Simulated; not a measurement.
# Run report: Si4H9Cl, molecular dynamics (part 1 of 4)

Si4H9Cl, computed with RKS PBE0-D4/def2-SVP.

It belongs to a series of runs on one base structure; here: dynamics from the last frame of an earlier run. Figures and captions count atoms from 1; the log counts them from 0 in places.

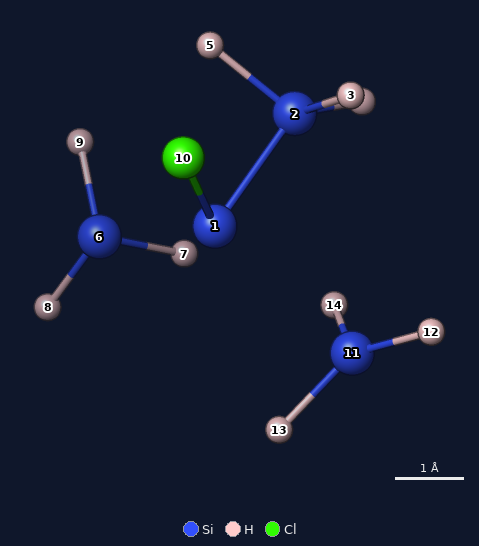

Figure 1. The input geometry (ball-and-stick view, seen at a tilt; atoms are numbered from 1 in the order of the input).

**Input**
```yaml
crystal:
  periodic: [false, false, false]
  atoms:
    - { symbol: Si, position_ang: [-0.315484, 0.224424, -0.137129] }
    - { symbol: Si, position_ang: [-0.399501, -0.481584, 1.913305] }
    - { symbol: H, position_ang: [-1.847958, -0.215052, 2.212735] }
    - { symbol: H, position_ang: [-0.226758, -1.772354, 2.562446] }
    - { symbol: H, position_ang: [0.339407, 0.857346, 2.444339] }
    - { symbol: Si, position_ang: [2.295843, 0.139344, -0.471927] }
    - { symbol: H, position_ang: [2.163812, -1.393728, -0.16533] }
    - { symbol: H, position_ang: [3.295246, -0.15152, -1.556578] }
    - { symbol: H, position_ang: [3.191596, 0.326254, 0.891798] }
    - { symbol: Cl, position_ang: [-1.290543, 1.994834, 0.369097] }
    - { symbol: Si, position_ang: [-1.444107, -2.10726, -1.205951] }
    - { symbol: H, position_ang: [-2.84902, -2.274597, -0.698571] }
    - { symbol: H, position_ang: [-0.594861, -1.927015, -2.548903] }
    - { symbol: H, position_ang: [-0.17247, -2.525367, -0.387616] }
basis:
  gaussian: { orbitals: def2-SVP }
hamiltonian:
  xc: pbe0
  dispersion: d4
md:
  timestep: 0.25
  n_steps: 150
  ensemble: nvt_nose_hoover
  temperature: 700.0
  initial_velocities: maxwell_boltzmann
  seed: 213787
```

Launch command:
```bash
dft run input.yaml --threads 4 --pin off --max-ram 5120MiB --backend cpu --events-out ev --progress --plain --runs-dir out
```

**Log**
```
Engine: dft, aarch64-unknown-linux-gnu
Functional definition: PBE0
  parameter a = 0.25
  parameter kappa = 0.804
  parameter beta = 0.06672455060314922
  exchange = (1 - a)*pbe_x(kappa = kappa, mu = beta*pi^2/3) + a*exact_x
  correlation = pbe_c(beta = beta)
1368 factors; integrals over basis functions are off by at most 4.0e-4 eV
mean field evaluation 1: about -44144.1796 eV, gradient 1.5e1 eV
mean field evaluation 2: about -44144.6819 eV, gradient 1.1e1 eV
mean field evaluation 4: about -44145.2239 eV, gradient 5.8e-1 eV
mean field evaluation 8: about -44145.2279 eV, gradient 4.3e-2 eV
mean field -44145.22794353 eV, -1622.3072042145 hartree, gradient 6.8e-5 eV, S^2 0.000000; 0 other end points of the search recorded, 0 dependent functions left out
the calculation of the forces begins
reference -44145.22797688 eV, -1622.3072054399 hartree; 41, 41 occupied and 94, 94 virtual orbitals, 1368 factors
md step     0: t =     0.00 fs  T =   700.0 K  F+E_penalty+E_count = -44145.66973805 eV  E_kin = 1.085784 eV  conserved = -44144.58395406 eV  (25 SCF iters)
these checks for a lower state are left out or cut short: starts, cluster_reference, orbital_swaps, neighbouring_geometries, increment
1368 factors; integrals over basis functions are off by at most 3.9e-4 eV
mean field evaluation 16: about -44145.2293 eV, gradient 6.1e-1 eV
mean field -44145.23297494 eV, -1622.3073891155 hartree, gradient 1.7e-5 eV, S^2 0.000000; 0 other end points of the search recorded, 0 dependent functions left out
the calculation of the forces begins
reference -44145.23300827 eV, -1622.3073903402 hartree; 41, 41 occupied and 94, 94 virtual orbitals, 1368 factors
md step     1: t =     0.25 fs  T =   702.6 K  F+E_penalty+E_count = -44145.67387089 eV  E_kin = 1.089872 eV  conserved = -44144.58399863 eV  (26 SCF iters)
[... from here on the SCF iterations and repeated set-up lines of each step are left out, up to the last step ...]
md step     2: t =     0.50 fs  T =   708.2 K  F+E_penalty+E_count = -44145.68250950 eV  E_kin = 1.098466 eV  conserved = -44144.58404297 eV  (26 SCF iters)
md step     3: t =     0.75 fs  T =   716.2 K  F+E_penalty+E_count = -44145.69494974 eV  E_kin = 1.110864 eV  conserved = -44144.58408554 eV  (26 SCF iters)
md step     4: t =     1.00 fs  T =   726.2 K  F+E_penalty+E_count = -44145.71051908 eV  E_kin = 1.126393 eV  conserved = -44144.58412512 eV  (26 SCF iters)
md step     5: t =     1.25 fs  T =   737.8 K  F+E_penalty+E_count = -44145.72859811 eV  E_kin = 1.144436 eV  conserved = -44144.58416045 eV  (26 SCF iters)
md step     6: t =     1.50 fs  T =   750.7 K  F+E_penalty+E_count = -44145.74863737 eV  E_kin = 1.164442 eV  conserved = -44144.58419125 eV  (26 SCF iters)
md step     7: t =     1.75 fs  T =   764.6 K  F+E_penalty+E_count = -44145.77016549 eV  E_kin = 1.185941 eV  conserved = -44144.58421710 eV  (26 SCF iters)
md step     8: t =     2.00 fs  T =   779.1 K  F+E_penalty+E_count = -44145.79279370 eV  E_kin = 1.208544 eV  conserved = -44144.58423866 eV  (26 SCF iters)
md step     9: t =     2.25 fs  T =   794.2 K  F+E_penalty+E_count = -44145.81621264 eV  E_kin = 1.231939 eV  conserved = -44144.58425647 eV  (26 SCF iters)
md step    10: t =     2.50 fs  T =   809.7 K  F+E_penalty+E_count = -44145.84018665 eV  E_kin = 1.255889 eV  conserved = -44144.58427112 eV  (26 SCF iters)
md step    11: t =     2.75 fs  T =   825.4 K  F+E_penalty+E_count = -44145.86454495 eV  E_kin = 1.280226 eV  conserved = -44144.58428212 eV  (26 SCF iters)
md step    12: t =     3.00 fs  T =   841.2 K  F+E_penalty+E_count = -44145.88917662 eV  E_kin = 1.304834 eV  conserved = -44144.58429082 eV  (25 SCF iters)
md step    13: t =     3.25 fs  T =   857.2 K  F+E_penalty+E_count = -44145.91402056 eV  E_kin = 1.329654 eV  conserved = -44144.58429685 eV  (25 SCF iters)
md step    14: t =     3.50 fs  T =   873.4 K  F+E_penalty+E_count = -44145.93906408 eV  E_kin = 1.354672 eV  conserved = -44144.58430040 eV  (25 SCF iters)
md step    15: t =     3.75 fs  T =   889.6 K  F+E_penalty+E_count = -44145.96434221 eV  E_kin = 1.379923 eV  conserved = -44144.58430174 eV  (25 SCF iters)
md step    16: t =     4.00 fs  T =   906.1 K  F+E_penalty+E_count = -44145.98993855 eV  E_kin = 1.405490 eV  conserved = -44144.58429935 eV  (25 SCF iters)
md step    17: t =     4.25 fs  T =   922.9 K  F+E_penalty+E_count = -44146.01599405 eV  E_kin = 1.431513 eV  conserved = -44144.58429381 eV  (25 SCF iters)
md step    18: t =     4.50 fs  T =   940.1 K  F+E_penalty+E_count = -44146.04270863 eV  E_kin = 1.458193 eV  conserved = -44144.58428434 eV  (25 SCF iters)
md step    19: t =     4.75 fs  T =   957.9 K  F+E_penalty+E_count = -44146.07034542 eV  E_kin = 1.485792 eV  conserved = -44144.58427035 eV  (25 SCF iters)
md step    20: t =     5.00 fs  T =   976.5 K  F+E_penalty+E_count = -44146.09923099 eV  E_kin = 1.514636 eV  conserved = -44144.58425316 eV  (24 SCF iters)
md step    21: t =     5.25 fs  T =   996.1 K  F+E_penalty+E_count = -44146.12974433 eV  E_kin = 1.545102 eV  conserved = -44144.58423312 eV  (25 SCF iters)
md step    22: t =     5.50 fs  T =  1017.1 K  F+E_penalty+E_count = -44146.16230261 eV  E_kin = 1.577604 eV  conserved = -44144.58421182 eV  (23 SCF iters)
md step    23: t =     5.75 fs  T =  1039.6 K  F+E_penalty+E_count = -44146.19733483 eV  E_kin = 1.612568 eV  conserved = -44144.58419108 eV  (24 SCF iters)
md step    24: t =     6.00 fs  T =  1064.0 K  F+E_penalty+E_count = -44146.23524842 eV  E_kin = 1.650399 eV  conserved = -44144.58417386 eV  (24 SCF iters)
md step    25: t =     6.25 fs  T =  1090.5 K  F+E_penalty+E_count = -44146.27638594 eV  E_kin = 1.691434 eV  conserved = -44144.58416310 eV  (24 SCF iters)
md step    26: t =     6.50 fs  T =  1119.1 K  F+E_penalty+E_count = -44146.32097792 eV  E_kin = 1.735899 eV  conserved = -44144.58416190 eV  (24 SCF iters)
md step    27: t =     6.75 fs  T =  1150.0 K  F+E_penalty+E_count = -44146.36909369 eV  E_kin = 1.783858 eV  conserved = -44144.58417308 eV  (24 SCF iters)
md step    28: t =     7.00 fs  T =  1183.1 K  F+E_penalty+E_count = -44146.42059718 eV  E_kin = 1.835171 eV  conserved = -44144.58419973 eV  (24 SCF iters)
md step    29: t =     7.25 fs  T =  1218.1 K  F+E_penalty+E_count = -44146.47510952 eV  E_kin = 1.889456 eV  conserved = -44144.58424236 eV  (23 SCF iters)
md step    30: t =     7.50 fs  T =  1254.6 K  F+E_penalty+E_count = -44146.53199177 eV  E_kin = 1.946073 eV  conserved = -44144.58430022 eV  (23 SCF iters)
md step    31: t =     7.75 fs  T =  1292.0 K  F+E_penalty+E_count = -44146.59034825 eV  E_kin = 2.004123 eV  conserved = -44144.58437247 eV  (23 SCF iters)
md step    32: t =     8.00 fs  T =  1329.7 K  F+E_penalty+E_count = -44146.64905017 eV  E_kin = 2.062480 eV  conserved = -44144.58445583 eV  (24 SCF iters)
md step    33: t =     8.25 fs  T =  1366.6 K  F+E_penalty+E_count = -44146.70678706 eV  E_kin = 2.119832 eV  conserved = -44144.58454699 eV  (24 SCF iters)
md step    34: t =     8.50 fs  T =  1402.1 K  F+E_penalty+E_count = -44146.76213196 eV  E_kin = 2.174758 eV  conserved = -44144.58463900 eV  (23 SCF iters)
md step    35: t =     8.75 fs  T =  1435.0 K  F+E_penalty+E_count = -44146.81362947 eV  E_kin = 2.225806 eV  conserved = -44144.58472685 eV  (24 SCF iters)
md step    36: t =     9.00 fs  T =  1464.5 K  F+E_penalty+E_count = -44146.85988126 eV  E_kin = 2.271580 eV  conserved = -44144.58480435 eV  (24 SCF iters)
md step    37: t =     9.25 fs  T =  1489.8 K  F+E_penalty+E_count = -44146.89963556 eV  E_kin = 2.310833 eV  conserved = -44144.58486716 eV  (24 SCF iters)
md step    38: t =     9.50 fs  T =  1510.2 K  F+E_penalty+E_count = -44146.93186302 eV  E_kin = 2.342536 eV  conserved = -44144.58491238 eV  (24 SCF iters)
md step    39: t =     9.75 fs  T =  1525.3 K  F+E_penalty+E_count = -44146.95581507 eV  E_kin = 2.365946 eV  conserved = -44144.58493609 eV  (23 SCF iters)
md step    40: t =    10.00 fs  T =  1534.8 K  F+E_penalty+E_count = -44146.97106827 eV  E_kin = 2.380641 eV  conserved = -44144.58493724 eV  (23 SCF iters)
md step    41: t =    10.25 fs  T =  1538.6 K  F+E_penalty+E_count = -44146.97754212 eV  E_kin = 2.386539 eV  conserved = -44144.58491677 eV  (25 SCF iters)
md step    42: t =    10.50 fs  T =  1536.9 K  F+E_penalty+E_count = -44146.97549465 eV  E_kin = 2.383901 eV  conserved = -44144.58487614 eV  (24 SCF iters)
md step    43: t =    10.75 fs  T =  1530.1 K  F+E_penalty+E_count = -44146.96550056 eV  E_kin = 2.373299 eV  conserved = -44144.58481822 eV  (23 SCF iters)
md step    44: t =    11.00 fs  T =  1518.6 K  F+E_penalty+E_count = -44146.94841166 eV  E_kin = 2.355585 eV  conserved = -44144.58474658 eV  (24 SCF iters)
md step    45: t =    11.25 fs  T =  1503.3 K  F+E_penalty+E_count = -44146.92530427 eV  E_kin = 2.331834 eV  conserved = -44144.58466391 eV  (23 SCF iters)
md step    46: t =    11.50 fs  T =  1484.9 K  F+E_penalty+E_count = -44146.89742348 eV  E_kin = 2.303292 eV  conserved = -44144.58457461 eV  (24 SCF iters)
md step    47: t =    11.75 fs  T =  1464.3 K  F+E_penalty+E_count = -44146.86612054 eV  E_kin = 2.271307 eV  conserved = -44144.58448357 eV  (23 SCF iters)
md step    48: t =    12.00 fs  T =  1442.4 K  F+E_penalty+E_count = -44146.83279034 eV  E_kin = 2.237275 eV  conserved = -44144.58439321 eV  (24 SCF iters)
md step    49: t =    12.25 fs  T =  1420.0 K  F+E_penalty+E_count = -44146.79881945 eV  E_kin = 2.202579 eV  conserved = -44144.58430699 eV  (23 SCF iters)
md step    50: t =    12.50 fs  T =  1398.1 K  F+E_penalty+E_count = -44146.76553472 eV  E_kin = 2.168548 eV  conserved = -44144.58422705 eV  (23 SCF iters)
md step    51: t =    12.75 fs  T =  1377.3 K  F+E_penalty+E_count = -44146.73416402 eV  E_kin = 2.136407 eV  conserved = -44144.58415647 eV  (24 SCF iters)
md step    52: t =    13.00 fs  T =  1358.5 K  F+E_penalty+E_count = -44146.70580042 eV  E_kin = 2.107249 eV  conserved = -44144.58409646 eV  (24 SCF iters)
md step    53: t =    13.25 fs  T =  1342.3 K  F+E_penalty+E_count = -44146.68137886 eV  E_kin = 2.082007 eV  conserved = -44144.58404778 eV  (24 SCF iters)
md step    54: t =    13.50 fs  T =  1329.0 K  F+E_penalty+E_count = -44146.66166002 eV  E_kin = 2.061441 eV  conserved = -44144.58401141 eV  (24 SCF iters)
md step    55: t =    13.75 fs  T =  1319.1 K  F+E_penalty+E_count = -44146.64721920 eV  E_kin = 2.046126 eV  conserved = -44144.58398682 eV  (24 SCF iters)
md step    56: t =    14.00 fs  T =  1312.9 K  F+E_penalty+E_count = -44146.63844548 eV  E_kin = 2.036449 eV  conserved = -44144.58397353 eV  (24 SCF iters)
md step    57: t =    14.25 fs  T =  1310.4 K  F+E_penalty+E_count = -44146.63554650 eV  E_kin = 2.032616 eV  conserved = -44144.58397194 eV  (24 SCF iters)
md step    58: t =    14.50 fs  T =  1311.7 K  F+E_penalty+E_count = -44146.63855508 eV  E_kin = 2.034657 eV  conserved = -44144.58398063 eV  (24 SCF iters)
md step    59: t =    14.75 fs  T =  1316.8 K  F+E_penalty+E_count = -44146.64734593 eV  E_kin = 2.042448 eV  conserved = -44144.58399822 eV  (24 SCF iters)
md step    60: t =    15.00 fs  T =  1325.3 K  F+E_penalty+E_count = -44146.66165583 eV  E_kin = 2.055721 eV  conserved = -44144.58402352 eV  (24 SCF iters)
md step    61: t =    15.25 fs  T =  1337.2 K  F+E_penalty+E_count = -44146.68110675 eV  E_kin = 2.074099 eV  conserved = -44144.58405387 eV  (24 SCF iters)
md step    62: t =    15.50 fs  T =  1352.0 K  F+E_penalty+E_count = -44146.70523665 eV  E_kin = 2.097119 eV  conserved = -44144.58408671 eV  (24 SCF iters)
md step    63: t =    15.75 fs  T =  1369.5 K  F+E_penalty+E_count = -44146.73353333 eV  E_kin = 2.124266 eV  conserved = -44144.58412166 eV  (24 SCF iters)
md step    64: t =    16.00 fs  T =  1389.3 K  F+E_penalty+E_count = -44146.76545964 eV  E_kin = 2.155002 eV  conserved = -44144.58415570 eV  (24 SCF iters)
md step    65: t =    16.25 fs  T =  1411.1 K  F+E_penalty+E_count = -44146.80048292 eV  E_kin = 2.188791 eV  conserved = -44144.58418920 eV  (24 SCF iters)
md step    66: t =    16.50 fs  T =  1434.5 K  F+E_penalty+E_count = -44146.83808301 eV  E_kin = 2.225110 eV  conserved = -44144.58422228 eV  (24 SCF iters)
md step    67: t =    16.75 fs  T =  1459.2 K  F+E_penalty+E_count = -44146.87775253 eV  E_kin = 2.263446 eV  conserved = -44144.58425617 eV  (24 SCF iters)
md step    68: t =    17.00 fs  T =  1484.9 K  F+E_penalty+E_count = -44146.91898572 eV  E_kin = 2.303290 eV  conserved = -44144.58429126 eV  (23 SCF iters)
md step    69: t =    17.25 fs  T =  1511.2 K  F+E_penalty+E_count = -44146.96126778 eV  E_kin = 2.344125 eV  conserved = -44144.58432740 eV  (24 SCF iters)
md step    70: t =    17.50 fs  T =  1537.9 K  F+E_penalty+E_count = -44147.00406909 eV  E_kin = 2.385417 eV  conserved = -44144.58436609 eV  (24 SCF iters)
md step    71: t =    17.75 fs  T =  1564.4 K  F+E_penalty+E_count = -44147.04683767 eV  E_kin = 2.426611 eV  conserved = -44144.58440732 eV  (24 SCF iters)
md step    72: t =    18.00 fs  T =  1590.6 K  F+E_penalty+E_count = -44147.08899823 eV  E_kin = 2.467135 eV  conserved = -44144.58444753 eV  (24 SCF iters, 3 dispersion substeps)
md step    73: t =    18.25 fs  T =  1615.9 K  F+E_penalty+E_count = -44147.12994912 eV  E_kin = 2.506379 eV  conserved = -44144.58449015 eV  (24 SCF iters, 3 dispersion substeps)
md step    74: t =    18.50 fs  T =  1639.9 K  F+E_penalty+E_count = -44147.16906337 eV  E_kin = 2.543718 eV  conserved = -44144.58453495 eV  (24 SCF iters, 3 dispersion substeps)
md step    75: t =    18.75 fs  T =  1662.3 K  F+E_penalty+E_count = -44147.20569284 eV  E_kin = 2.578501 eV  conserved = -44144.58458153 eV  (24 SCF iters, 3 dispersion substeps)
md step    76: t =    19.00 fs  T =  1682.7 K  F+E_penalty+E_count = -44147.23918000 eV  E_kin = 2.610074 eV  conserved = -44144.58462786 eV  (24 SCF iters, 3 dispersion substeps)
md step    77: t =    19.25 fs  T =  1700.6 K  F+E_penalty+E_count = -44147.26888629 eV  E_kin = 2.637800 eV  conserved = -44144.58467266 eV  (24 SCF iters, 3 dispersion substeps)
md step    78: t =    19.50 fs  T =  1715.6 K  F+E_penalty+E_count = -44147.29422773 eV  E_kin = 2.661099 eV  conserved = -44144.58471140 eV  (24 SCF iters, 3 dispersion substeps)
md step    79: t =    19.75 fs  T =  1727.5 K  F+E_penalty+E_count = -44147.31473042 eV  E_kin = 2.679505 eV  conserved = -44144.58474001 eV  (24 SCF iters, 3 dispersion substeps)
md step    80: t =    20.00 fs  T =  1736.0 K  F+E_penalty+E_count = -44147.33008876 eV  E_kin = 2.692720 eV  conserved = -44144.58475371 eV  (24 SCF iters, 3 dispersion substeps)
md step    81: t =    20.25 fs  T =  1741.1 K  F+E_penalty+E_count = -44147.34022823 eV  E_kin = 2.700674 eV  conserved = -44144.58474967 eV  (24 SCF iters, 3 dispersion substeps)
md step    82: t =    20.50 fs  T =  1743.0 K  F+E_penalty+E_count = -44147.34535522 eV  E_kin = 2.703580 eV  conserved = -44144.58472579 eV  (24 SCF iters, 3 dispersion substeps)
md step    83: t =    20.75 fs  T =  1741.9 K  F+E_penalty+E_count = -44147.34598914 eV  E_kin = 2.701962 eV  conserved = -44144.58468079 eV  (24 SCF iters, 3 dispersion substeps)
md step    84: t =    21.00 fs  T =  1738.5 K  F+E_penalty+E_count = -44147.34296904 eV  E_kin = 2.696661 eV  conserved = -44144.58461646 eV  (26 SCF iters, 3 dispersion substeps)
md step    85: t =    21.25 fs  T =  1733.5 K  F+E_penalty+E_count = -44147.33742329 eV  E_kin = 2.688805 eV  conserved = -44144.58453666 eV  (24 SCF iters, 3 dispersion substeps)
md step    86: t =    21.50 fs  T =  1727.6 K  F+E_penalty+E_count = -44147.33070501 eV  E_kin = 2.679743 eV  conserved = -44144.58444742 eV  (24 SCF iters, 3 dispersion substeps)
md step    87: t =    21.75 fs  T =  1721.9 K  F+E_penalty+E_count = -44147.32429505 eV  E_kin = 2.670949 eV  conserved = -44144.58435660 eV  (24 SCF iters, 3 dispersion substeps)
md step    88: t =    22.00 fs  T =  1717.4 K  F+E_penalty+E_count = -44147.31968072 eV  E_kin = 2.663900 eV  conserved = -44144.58427342 eV  (24 SCF iters, 3 dispersion substeps)
md step    89: t =    22.25 fs  T =  1714.9 K  F+E_penalty+E_count = -44147.31822044 eV  E_kin = 2.659946 eV  conserved = -44144.58420600 eV  (24 SCF iters, 3 dispersion substeps)
md step    90: t =    22.50 fs  T =  1715.0 K  F+E_penalty+E_count = -44147.32101369 eV  E_kin = 2.660174 eV  conserved = -44144.58416200 eV  (24 SCF iters, 3 dispersion substeps)
md step    91: t =    22.75 fs  T =  1718.3 K  F+E_penalty+E_count = -44147.32878494 eV  E_kin = 2.665300 eV  conserved = -44144.58414598 eV  (24 SCF iters, 3 dispersion substeps)
```

Timing: the PBE0-D4/def2-SVP dynamics run behind this (14 atoms in its input) took 5.6 min on 4 threads of Arm Neoverse V2, with a peak memory of 0.38 GiB. The host was shared, so the time is rough. The program was a development build.
